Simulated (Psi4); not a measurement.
# C2H5S− (SMILES CC[S-]): wB97X/def2-SVPD

Aim: the vertical ionisation energy of C2H5S− at wB97X/def2-SVPD, from 2 runs. Input form: a QCSchema input.

Program for the calculation: Psi4 1.11.

2 further runs of the same task are left out: 2 set aside as unsound or not needed.

### 1 The structure to begin with

C2H5S−: 8 atoms, total charge -1, spin state singlet. SMILES: `CC[S-]`. The shape is that of a GFN2-xTB optimisation.

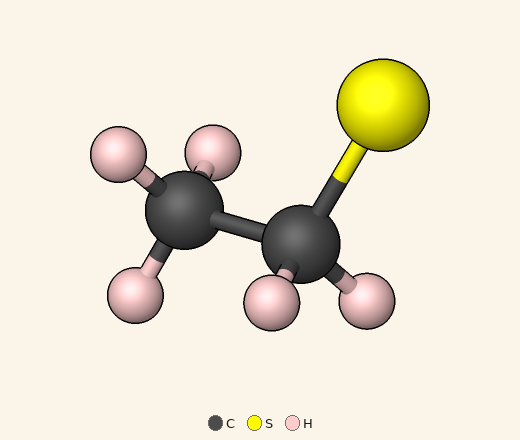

Viewed from a chosen angle; carbon dark grey, sulfur yellow, hydrogen pink.

### 2 A single-point energy at wB97X/def2-SVPD

Contents of c2h5s.json:

```json
{
  "schema_name": "qcschema_input",
  "schema_version": 1,
  "molecule": {
    "schema_name": "qcschema_molecule",
    "schema_version": 2,
    "symbols": ["C", "C", "S", "H", "H", "H", "H", "H"],
    "geometry": [-0.85612152, 1.10392131, -0.58424663, 0.56344074, -1.17410574, 0.46349313, 3.62946469, -0.3312312, 1.70886044, -2.71215383, 0.56631313, -1.33220023, 0.24256525, 1.97512285, -2.09236146, -1.11813205, 2.50439734, 0.90262768, 0.81156178, -2.58839567, -1.04195719, -0.56062505, -2.05604092, 1.97578425],
    "molecular_charge": -1,
    "molecular_multiplicity": 1,
    "fix_symmetry": "c1",
    "fix_com": true,
    "fix_orientation": true
  },
  "driver": "energy",
  "model": {
    "method": "wb97x",
    "basis": "def2-SVPD"
  },
  "keywords": {
    "puream": true,
    "e_convergence": 1e-09,
    "d_convergence": 1e-08,
    "scf_type": "pk",
    "dft_radial_points": 99,
    "dft_spherical_points": 590,
    "scf_properties": ["LOWDIN_CHARGES", "WIBERG_LOWDIN_INDICES", "QUADRUPOLE"]
  }
}
```

Run with:

```console
psi4 --qcschema c2h5s.json -n 1 --memory 1600MB
```

stdout (excerpt; [...] marks lines left out):

```text
[...]
  Running in c1 symmetry.
[...]
  Nuclear repulsion =   98.189543641010886
[...]
  Multiplicity = 1
[...]
  Nalpha       = 17
  Nbeta        = 17
[...]
    Number of basis functions: 107
[...]
   @RKS iter   1:  -477.04080391871503   -4.29542e-01   5.18097e-03 ADIIS/DIIS
[...]
   @RKS iter  12:  -477.24338414552227   -9.03810e-12   5.92187e-09 DIIS
[...]
    Orbital Energies [Eh]
    ---------------------
    Doubly Occupied:
       1A    -88.539911     2A    -10.101342     3A    -10.098879
       4A     -7.743427     5A     -5.712908     6A     -5.704172
       7A     -5.704043     8A     -0.720741     9A     -0.593496
      10A     -0.484423    11A     -0.387357    12A     -0.358193
      13A     -0.304799    14A     -0.284074    15A     -0.208566
      16A     -0.078673    17A     -0.077157
[...]
  @RKS Final Energy:  -477.24338414552227
   => Energetics <=
    Nuclear Repulsion Energy =             98.1895436410108857
    One-Electron Energy =                -857.6939941766165703
    Two-Electron Energy =                 310.4494279739049034
    DFT Exchange-Correlation Energy =     -28.1883615838215285
    Empirical Dispersion Energy =           0.0000000000000000
    VV10 Nonlocal Energy =                  0.0000000000000000
    Total Energy =                       -477.2433841455222705
[...]
 Multipole Moments:
 ------------------------------------------------------------------------------------
     Multipole            Electronic (a.u.)      Nuclear  (a.u.)        Total (a.u.)
 ------------------------------------------------------------------------------------
 L = 1.  Multiply by 2.5417464519 to convert [e a0] to [Debye]
 Dipole X            :        -56.4495670           52.9785665           -3.4710005
 Dipole Y            :          5.5079768           -5.3194090            0.1885677
 Dipole Z            :        -26.6407590           25.0291391           -1.6116199
 Magnitude           :                                                    3.8315429
 L = 2.  Multiply by 1.3450342976 to convert [e a0^2] to [Debye ang]
 Quadrupole XX       :       -265.6532543          226.7084487          -38.9448057
 Quadrupole XY       :         35.4177474          -33.6799039            1.7378435
[...]
```

The result, in JSON:

```text
{
 "driver": "energy",
 "model": {
  "method": "wb97x",
  "basis": "def2-SVPD"
 },
 "success": true,
 "return_result": -477.24338414552227,
 "properties": {
  "calcinfo_nbasis": 107,
  "calcinfo_nmo": 107,
  "calcinfo_nalpha": 17,
  "calcinfo_nbeta": 17,
  "calcinfo_natom": 8,
  "nuclear_repulsion_energy": 98.18954364101089,
  "return_energy": -477.24338414552227,
  "scf_one_electron_energy": -857.6939941766166,
  "scf_two_electron_energy": 310.4494279739049,
  "scf_xc_energy": -28.18836158382153,
  "scf_dipole_moment": [-3.471000518455817, 0.18856774895457118, -1.6116198949320868],
  "scf_total_energy": -477.24338414552227,
  "scf_iterations": 12
 }
}
```

Run time: 38 s. Hardware: 1 thread of Intel Xeon Platinum 8259CL at 2.50GHz (Skylake/Cascade Lake), shared host; peak memory 0.74 GiB.

### 3 Doublet neutral C2H5S: energy and gradient at U-wB97X/def2-SVPD

Contents of input.json:

```json
{
 "schema_name": "qcschema_input",
 "schema_version": 1,
 "molecule": {
  "schema_name": "qcschema_molecule",
  "schema_version": 2,
  "symbols": ["C", "C", "S", "H", "H", "H", "H", "H"],
  "geometry": [-0.85612152, 1.10392131, -0.58424663, 0.56344074, -1.17410574, 0.46349313, 3.62946469, -0.3312312, 1.70886044, -2.71215383, 0.56631313, -1.33220023, 0.24256525, 1.97512285, -2.09236146, -1.11813205, 2.50439734, 0.90262768, 0.81156178, -2.58839567, -1.04195719, -0.56062505, -2.05604092, 1.97578425],
  "molecular_charge": 0,
  "molecular_multiplicity": 2,
  "fix_symmetry": "c1"
 },
 "driver": "gradient",
 "model": {
  "method": "wb97x",
  "basis": "def2-SVPD"
 },
 "keywords": {
  "reference": "uks",
  "puream": true,
  "e_convergence": 1e-09,
  "d_convergence": 1e-08,
  "scf_type": "pk",
  "dft_radial_points": 99,
  "dft_spherical_points": 590,
  "maxiter": 200,
  "scf_properties": ["LOWDIN_CHARGES", "MAYER_INDICES", "WIBERG_LOWDIN_INDICES"]
 }
}
```

Run with:

```console
psi4 --qcschema input.json -n 1 --memory 1600MB
```

stdout (excerpt; [...] marks lines left out):

```text
[...]
  Running in c1 symmetry.
[...]
  Nuclear repulsion =   98.189543641010886
[...]
  Multiplicity = 2
[...]
  Nalpha       = 17
  Nbeta        = 16
[...]
    Number of basis functions: 107
[...]
   @UKS iter   1:  -477.06852863579621   -4.57266e-01   3.96979e-03 DIIS/ADIIS
[...]
   @UKS iter  13:  -477.17392573909370   -9.54969e-12   9.02135e-09 DIIS
[...]
   @S^2 Observed:                7.540820693E-01
[...]
  @UKS Final Energy:  -477.17392573909370
   => Energetics <=
    Nuclear Repulsion Energy =             98.1895436410108857
    One-Electron Energy =                -849.7250741393842191
    Two-Electron Energy =                 302.4482039862296006
    DFT Exchange-Correlation Energy =     -28.0865992269499749
    Empirical Dispersion Energy =           0.0000000000000000
    VV10 Nonlocal Energy =                  0.0000000000000000
    Total Energy =                       -477.1739257390937041
[...]
 Multipole Moments:
 ------------------------------------------------------------------------------------
     Multipole            Electronic (a.u.)      Nuclear  (a.u.)        Total (a.u.)
 ------------------------------------------------------------------------------------
 L = 1.  Multiply by 2.5417464519 to convert [e a0] to [Debye]
 Dipole X            :          5.4100721           -6.0678500           -0.6577779
 Dipole Y            :         -0.7902015            0.6453676           -0.1448339
 Dipole Z            :          2.5995070           -2.8730452           -0.2735382
 Magnitude           :                                                    0.7269606
[...]
  -Total Gradient:
     Atom            X                  Y                   Z
    ------   -----------------  -----------------  -----------------
       1       -0.001582892459     0.005052888346    -0.001668985541
       2        0.002223692658    -0.011640167236     0.003072785894
       3        0.004024115431     0.006124078190     0.000749940789
       4        0.002114949188     0.001140205979     0.000773620915
       5       -0.001598488618    -0.003528524859     0.004790646657
       6        0.001987953443    -0.004920296933    -0.003098007268
       7       -0.003252466475     0.003771095314    -0.003006394975
       8       -0.003887242713     0.003994923142    -0.001599190029
[...]
```

The result, in JSON:

```text
{
 "driver": "gradient",
 "model": {
  "method": "wb97x",
  "basis": "def2-SVPD"
 },
 "success": true,
 "return_result": [-0.0015828924594884775, 0.005052888346442665, -0.0016689855414241742, 0.0022236926582383243, -0.011640167236311817, 0.0030727858937932492, 0.004024115431369463, 0.006124078189620814, 0.0007499407888728049, 0.002114949187545234, 0.0011402059785893467, 0.0007736209148474366, -0.00159848861814324, -0.003528524859326712, 0.004790646657280018, 0.0019879534425821417, -0.004920296932592522, -0.0030980072676067005, -0.0032524664748232665, 0.0037710953142354453, -0.003006394975264448, -0.0038872427125986736, 0.003994923142208284, -0.0015991900293677586],
 "properties": {
  "calcinfo_nbasis": 107,
  "calcinfo_nmo": 107,
  "calcinfo_nalpha": 17,
  "calcinfo_nbeta": 16,
  "calcinfo_natom": 8,
  "nuclear_repulsion_energy": 98.18954364101089,
  "return_energy": -477.1739257390937,
  "return_gradient": [-0.0015828924594884775, 0.005052888346442665, -0.0016689855414241742, 0.0022236926582383243, -0.011640167236311817, 0.0030727858937932492, 0.004024115431369463, 0.006124078189620814, 0.0007499407888728049, 0.002114949187545234, 0.0011402059785893467, 0.0007736209148474366, -0.00159848861814324, -0.003528524859326712, 0.004790646657280018, 0.0019879534425821417, -0.004920296932592522, -0.0030980072676067005, -0.0032524664748232665, 0.0037710953142354453, -0.003006394975264448, -0.0038872427125986736, 0.003994923142208284, -0.0015991900293677586],
  "scf_one_electron_energy": -849.7250741393842,
  "scf_two_electron_energy": 302.4482039862296,
  "scf_xc_energy": -28.086599226949975,
  "scf_dipole_moment": [-0.6577778971646069, -0.14483389451037587, -0.2735381867376261],
  "scf_total_energy": -477.1739257390937,
  "scf_total_gradient": [-0.0015828924594884775, 0.005052888346442665, -0.0016689855414241742, 0.0022236926582383243, -0.011640167236311817, 0.0030727858937932492, 0.004024115431369463, 0.006124078189620814, 0.0007499407888728049, 0.002114949187545234, 0.0011402059785893467, 0.0007736209148474366, -0.00159848861814324, -0.003528524859326712, 0.004790646657280018, 0.0019879534425821417, -0.004920296932592522, -0.0030980072676067005, -0.0032524664748232665, 0.0037710953142354453, -0.003006394975264448, -0.0038872427125986736, 0.003994923142208284, -0.0015991900293677586],
  "scf_iterations": 13
 }
}
```

It took 77 s on 1 thread of Intel Xeon Platinum 8259CL at 2.50GHz (Skylake/Cascade Lake), shared host; peak memory 0.74 GiB.

### 4 What came out

Level: wB97X/def2-SVPD.

| quantity | value |
| --- | --- |
| singlet C2H5S−: total energy | -477.24338 Eh |
| singlet C2H5S−: HOMO energy | -2.10 eV |
| singlet C2H5S−: LUMO energy | 6.35 eV |
| singlet C2H5S−: HOMO–LUMO gap (to an unbound level, set by the basis) | 8.44 eV |
| doublet neutral C2H5S: total energy | -477.17393 Eh |
| doublet neutral C2H5S: dipole moment | 1.85 D |
| doublet neutral C2H5S: HOMO energy (highest over α and β) | -9.05 eV |
| doublet neutral C2H5S: LUMO energy (lowest over α and β) | -1.85 eV |
| doublet neutral C2H5S: ⟨S²⟩ | 0.754 |
| doublet neutral C2H5S: largest force on an atom | 0.630 eV/Å |
| vertical detachment energy (to the doublet neutral) | 1.890 eV |

In words: Removing an electron at fixed nuclei costs 1.89 eV (44 kcal/mol). −ε(HOMO) before ionisation, 2.10 eV, is 0.21 eV above this ionisation energy.
